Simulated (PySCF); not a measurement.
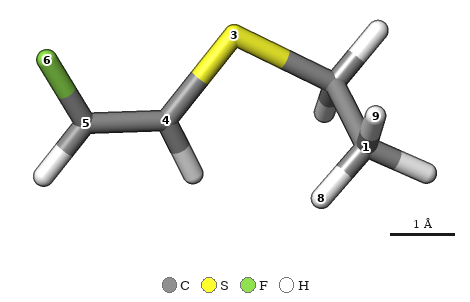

Figure 1. The input geometry (stick view, seen at a tilt; atoms are numbered from 1 in the order of the input). Bond lengths as drawn: C–C 1.33 to 1.52 Å, C–F 1.34 Å, C–H 1.08 to 1.09 Å and C–S 1.75 to 1.83 Å.

## Excited-state calculation, with input and output: C4H7FS

- system: C4H7FS
- method: TDDFT PBE0/def2-SVPD, vertical, gas phase, core orbitals frozen in the response (PySCF 2.14.0)

The geometry comes from this level: GFN2-xTB.

The input
```
{"job": {"kind": "uv", "xc": "PBE0", "basis": "def2-SVPD", "nstates": 6, "ntriplets": 2}, "charge": 0, "multiplicity": 1}
C     -1.824458     0.062106    -0.544380
C     -1.209638    -0.381718     0.769115
S      0.277567     0.591814     1.199375
C      1.402845    -0.068261     0.032917
C      2.617050     0.405343    -0.208407
F      3.122913     1.481353     0.416143
H     -2.716188    -0.525557    -0.753983
H     -1.123787    -0.068269    -1.366740
H     -2.100699     1.112541    -0.493260
H     -0.926094    -1.434164     0.751856
H     -1.897474    -0.213863     1.596961
H      1.062956    -0.940005    -0.499852
H      3.310619    -0.020834    -0.917473
```

The first line tells a small driver script what to run in PySCF; the rest is the geometry in Å.

Launch command:
```bash
OMP_NUM_THREADS=1 python <driver script> task.json out
```

Log
```
coarse grid: 11400 points
cycle   1  E = -653.8110411834  dE =  5.733e-01  |g| = 4.157e-01  |ddm| = 5.002e+00
cycle   2  E = -653.7961256064  dE =  1.492e-02  |g| = 5.265e-01  |ddm| = 1.006e+00
cycle   3  E = -653.8478783595  dE = -5.175e-02  |g| = 6.815e-02  |ddm| = 5.012e-01
cycle   4  E = -653.8487384740  dE = -8.601e-04  |g| = 2.282e-02  |ddm| = 1.197e-01
cycle   5  E = -653.8488589085  dE = -1.204e-04  |g| = 6.140e-03  |ddm| = 4.559e-02
cycle   6  E = -653.8488674838  dE = -8.575e-06  |g| = 2.463e-03  |ddm| = 1.429e-02
final grid: 105792 points
cycle   7  E = -653.9211613709  dE = -2.878e-05  |g| = 9.643e-03  |ddm| = 1.049e-01
cycle   8  E = -653.9211388693  dE =  2.250e-05  |g| = 1.319e-02  |ddm| = 3.785e-02
cycle   9  E = -653.9211863094  dE = -4.744e-05  |g| = 1.305e-03  |ddm| = 2.164e-02
cycle  10  E = -653.9211867145  dE = -4.051e-07  |g| = 3.090e-04  |ddm| = 1.813e-03
cycle  11  E = -653.9211867383  dE = -2.382e-08  |g| = 1.086e-04  |ddm| = 6.954e-04
cycle  12  E = -653.9211867408  dE = -2.459e-09  |g| = 3.579e-05  |ddm| = 1.972e-04
cycle  13  E = -653.9211867410  dE = -2.264e-10  |g| = 8.099e-06  |ddm| = 5.294e-05
```

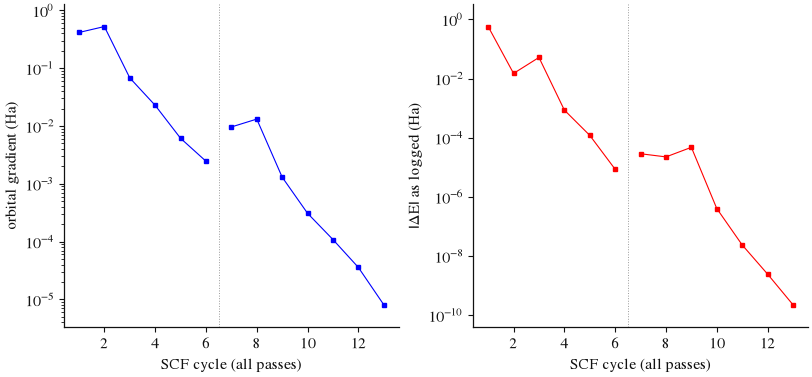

Figure 2. Convergence of the self-consistent field: orbital gradient and size of the energy change against the SCF cycle. The dotted line marks the change from a coarse to the final integration grid. The first 6 cycles use a coarse grid, the final grid takes over at cycle 7, and the field converges after 13 cycles in all.

```
converged SCF energy = -653.9211867410

Static polarisability (au): isotropic 73.272, principal 56.519 65.177 98.121

Singlet excitations
state   eV       nm        f      main configurations
  1   5.3484    231.8   0.00581   H->L+2 0.45, H->L+1 0.39, H->L 0.08
  2   5.5458    223.6   0.02902   H->L+1 0.48, H->L+2 0.28, H->L 0.17
  3   5.8396    212.3   0.23523   H->L 0.68, H->L+2 0.22
  4   6.1301    202.3   0.00622   H->L+3 0.89
  5   6.5172    190.2   0.03063   H->L+4 0.57, H->L+5 0.32
  6   6.6624    186.1   0.00977   H->L+5 0.59, H->L+4 0.37

Triplet excitations (Tamm-Dancoff, eV): 3.8246 4.9870
```

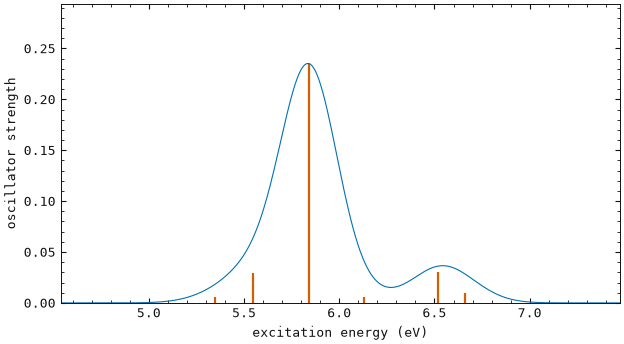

Figure 3. Computed excitations as sticks (degenerate states added up, dark ones marked on the axis), with a Gaussian envelope of 0.35 eV full width at half maximum, scaled to the tallest. Of the 6 states the lowest lies at 5.35 eV (f = 0.006); the strongest line is at 5.84 eV, or 212 nm (f = 0.235).

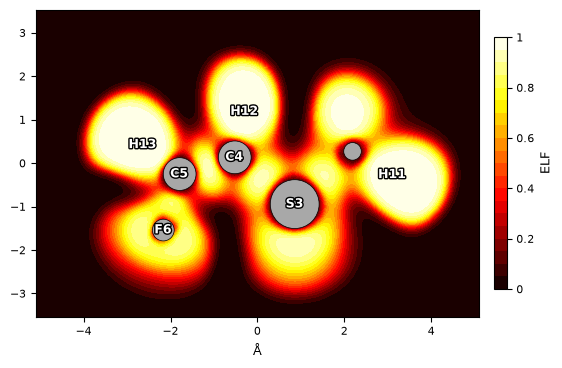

Figure 4. ELF on the plane of atoms S3, C4 and H12. Grey discs, where drawn, cover atomic cores. Atoms in the plane: S, C, F and H. C–C (1.33 Å): the ELF peaks at about 0.95 between the atoms; a double or triple bond. C–H (1.08 Å): the ELF climbs to about 1 towards the hydrogen, as it does in any bond to H (a covalent bond by its length).

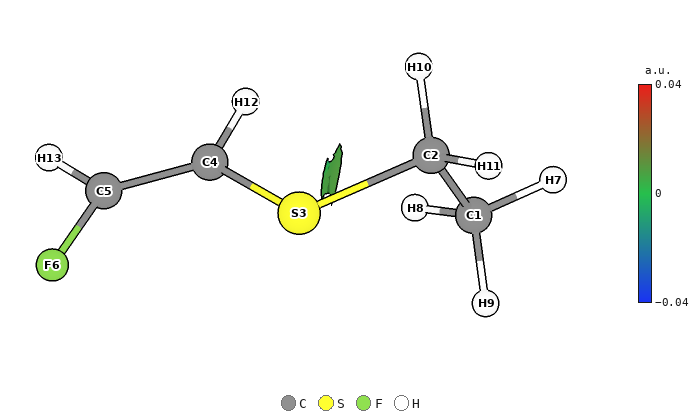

Figure 5. Non-covalent interaction (NCI) plot: the surface where the reduced density gradient is 0.5, for densities under 0.05 a.u., coloured by sign(λ₂)ρ; seen from the side. Between H8 and C1 on one side and C4 and H12 on the other: a weak, van der Waals-like contact (green).

Key numbers

| quantity | value |
| --- | --- |
| outcome | converged |
| total energy | −653.921187 hartree |
| HOMO | −6.19 eV |
| LUMO | 0.20 eV |
| dipole moment | 3.14 D |
| mean polarisability | 73.27 a.u. |
| lowest singlet excitation | 5.35 eV |
| hardware | 1 CPU thread, shared host |
| wall time | 23 s |
| peak memory | 0.75 GiB |

Hardware used: one thread of Arm Neoverse V1. The machine was shared with other jobs.
